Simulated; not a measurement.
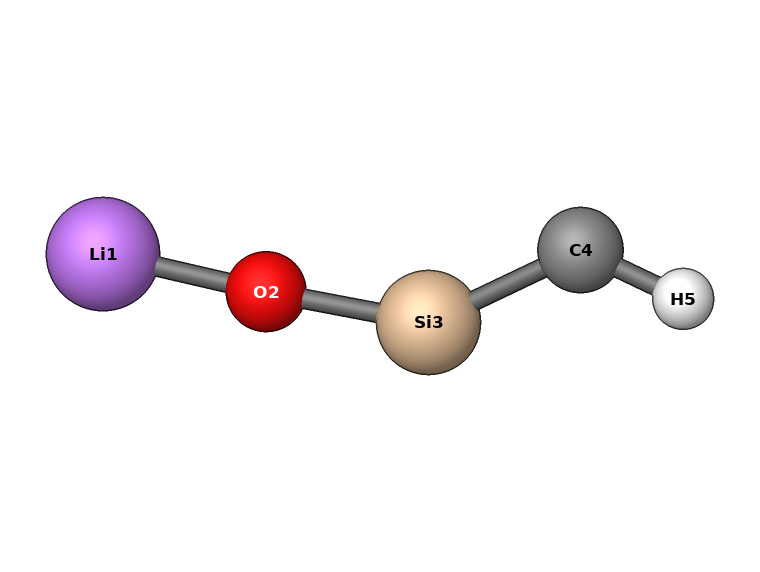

The questions are on Mulliken charges. The computed structure is the end point of a PBE-D4/def2-SVP optimisation. No frequency run is at hand to confirm it as a minimum. Properties computed with RKS PBE-D4/def2-SVP.

### Which atom carries the highest charge (most positive or least negative)?

Li1 (0.67 e).

### And the lowest?

O2 (−0.63 e).

Give the Mulliken charges atom by atom.

| atom | value (e) |
| --- | --- |
| Li1 | 0.67 |
| O2 | −0.63 |
| Si3 | 0.26 |
| C4 | −0.35 |
| H5 | 0.05 |

Mulliken values depend strongly on the basis set and can even reverse the polarity of a bond.

Cost: the run behind this (5 atoms in its input) took 8.5 s of wall time on 2 threads of Arm Neoverse V1. The host was shared with other jobs. The program was a development build.
